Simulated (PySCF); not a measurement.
# CH₇BO₃Si₂ (SMILES O=C[SiH2]OBO[SiH3]): what the fields show

```xyz
14

O    -2.4322    2.1044   -0.2543
C    -1.6280    1.3569    0.2400
Si   -1.7932   -0.5597    0.3272
O    -0.5888   -1.1373    1.2327
B     0.7197   -1.2386    1.5036
O     1.6493   -0.6210    0.7858
Si    2.0220    0.3670   -0.4429
H    -0.7009    1.7896    0.6904
H    -1.7304   -1.1000   -1.0310
H    -2.9985   -0.9331    1.0602
H     1.0516   -1.9004    2.4196
H     3.0974   -0.3416   -1.1317
H     0.8829    0.6032   -1.3388
H     2.4485    1.6102    0.1973
```

Geometry: GFN2-xTB.

Computed with B3LYP/def2-SVPD, SCF density, gas phase in PySCF.

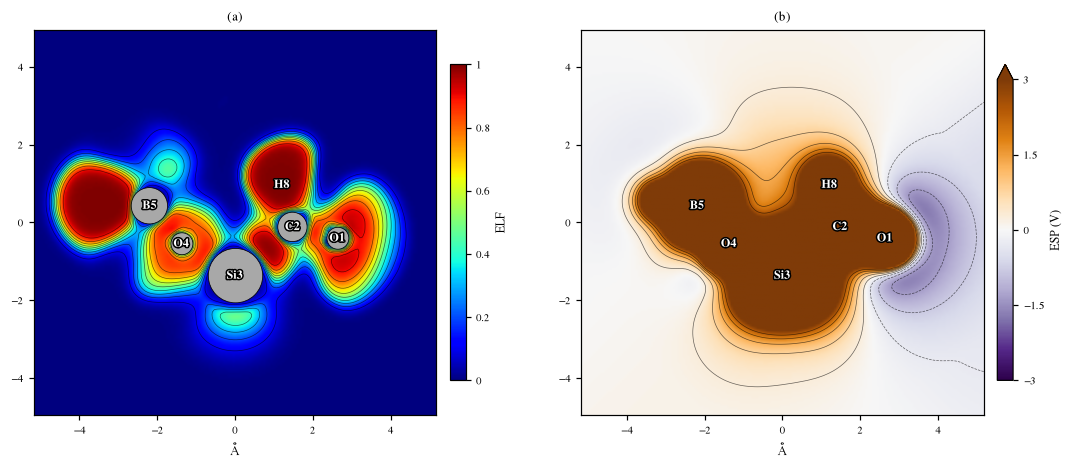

Figure 1. (a) ELF; (b) electrostatic potential on the plane of atoms O1, C2 and H8. Grey discs cover the atomic cores in the ELF map.

**What do the fields say about this system?**

- The plane passes through O, C, Si, B and H nuclei.
- C–O (1.20 Å): the ELF peaks at about 0.85 between the atoms (a short, multiple covalent bond).
- B–O (1.34 Å): the ELF peaks at about 0.90 between the atoms; a short, strongly polar bond.
- Si–O (1.61 Å): the ELF peaks at about 0.85 between the atoms, as expected for a short, strongly polar bond.
- C–Si (1.93 Å): the ELF peaks at about 1 between the atoms (a shared electron pair).
- C–H (1.12 Å): the ELF climbs to about 1 towards the hydrogen, as it does in any bond to H; an ordinary covalent bond to hydrogen.
- The ELF also peaks beside O1 and O4, away from the bonds: lone-pair regions.
- In this plane, outside the dense part of the molecule, the potential is most negative (−1.7 V) near O1.

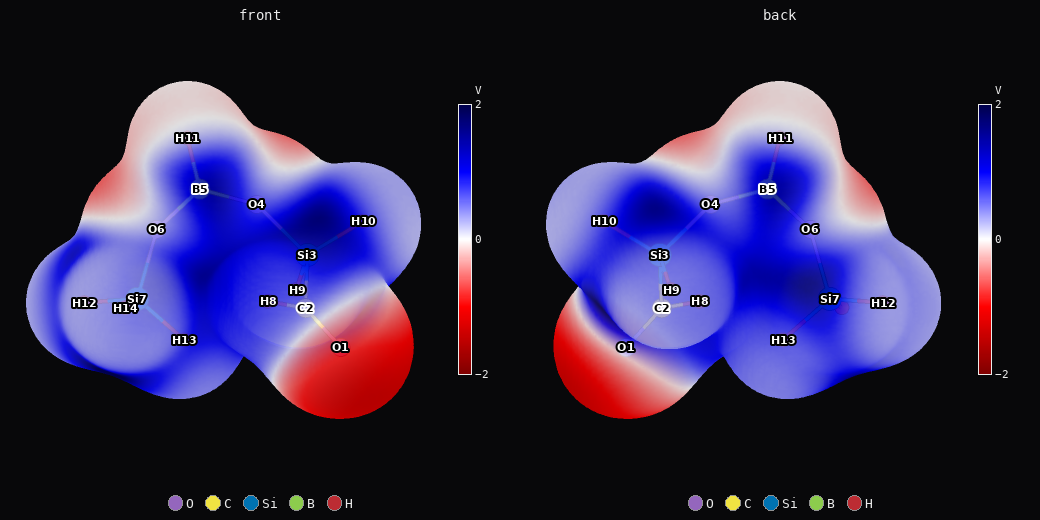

Figure 2. The molecular electrostatic potential painted on the density surface at 0.002 e/bohr³, seen from the front and from behind; the colour scale runs from red (negative) to blue (positive).

**Describe the electrostatic potential map.**

The most negative region (about −1.4 V) lies over O1, the most positive (about +1.9 V) over Si3 and Si7. O1 is a likely acceptor of a hydrogen bond.

The TDDFT B3LYP/def2-SVPD run behind this (14 atoms in its input) took 76 s of wall time on one thread of Arm Neoverse N1, with a peak memory of 0.85 GiB. The host was shared with other jobs.
